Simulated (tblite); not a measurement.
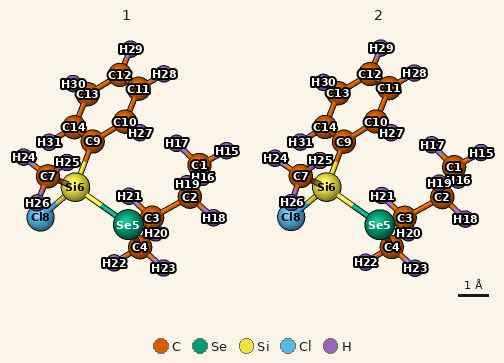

Two geometries of C$_{11}$H$_{17}$ClSeSi, drawn at one scale. One is the start of a relaxation, the other its converged end. A ball-and-stick model, seen at a tilt.

Method: tblite, GFN2-xTB geometry optimisation, gas phase. 

Which geometry has the lower energy?

Structure 1 is the relaxed one. After 59 geometry steps the energy has fallen by 0.036 eV. The atom that moves furthest after the best rigid fit is H16 (0.16 Å). By element the largest moves are H 0.16 Å, C 0.12 Å, Cl 0.05 Å, Si 0.03 Å, Se 0.03 Å. Among the contacts that change: C1–H16 1.072 → 1.088 Å, C3–C4 1.502 → 1.518 Å, C4–Se5 1.992 → 1.978 Å, C3–H21 1.107 → 1.093 Å.

The GFN2-xTB geometry optimisation behind this (31 atoms in its input) needed 2.3 s of wall time on 2 threads of Intel Xeon Platinum 8259CL, with a peak memory of 0.18 GiB. The host was shared with other jobs, which can slow a run.
